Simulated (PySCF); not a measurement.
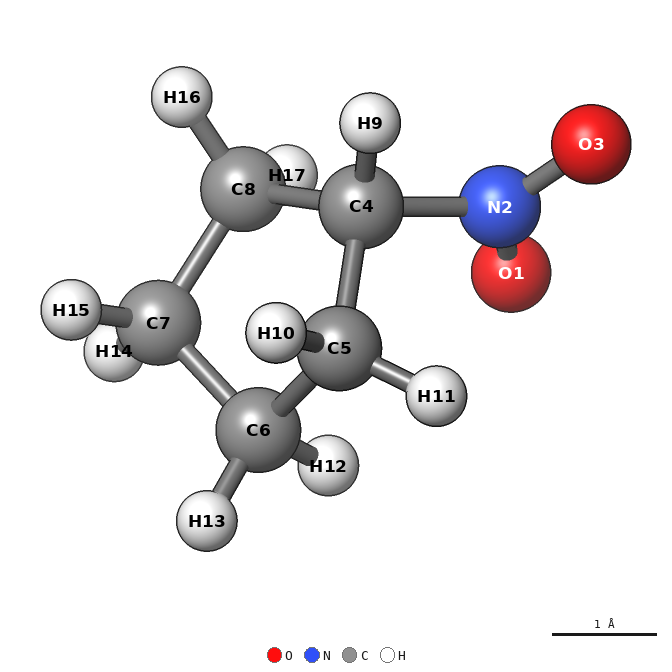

The atoms are numbered. The computed structure is the end point of a PBE0-D3(BJ)/def2-SVP optimisation. No frequency run is at hand to confirm it as a minimum.

> How are the neighbours of atom 8 arranged?

C8 has 4 neighbours (C4 at 1.54, C7 at 1.54, H16 at 1.10, H17 at 1.10 Å); the arrangement is tetrahedral.

> How are the neighbours of atom 7 arranged?

C7 has 4 neighbours (C6 at 1.53, C8 at 1.54, H14 at 1.10, H15 at 1.10 Å); the arrangement is tetrahedral.

> How are the neighbours of atom 5 arranged?

C5 has 4 neighbours (C4 at 1.54, C6 at 1.52, H10 at 1.10, H11 at 1.10 Å); the arrangement is tetrahedral.

> What is the geometry at C4?

C4 has 4 neighbours (N2 at 1.51, C5 at 1.54, C8 at 1.54, H9 at 1.10 Å); the arrangement is tetrahedral.

> What is the dihedral angle O1–N2–C4–C5?

73° in size, that is gauche.

Time and hardware: the PBE0-D3(BJ)/def2-SVP geometry optimisation behind this (17 atoms in its input) took 83 s on one thread of Intel Xeon Platinum 8488C, with a peak memory of 0.73 GiB. The host was shared, so the time is rough.
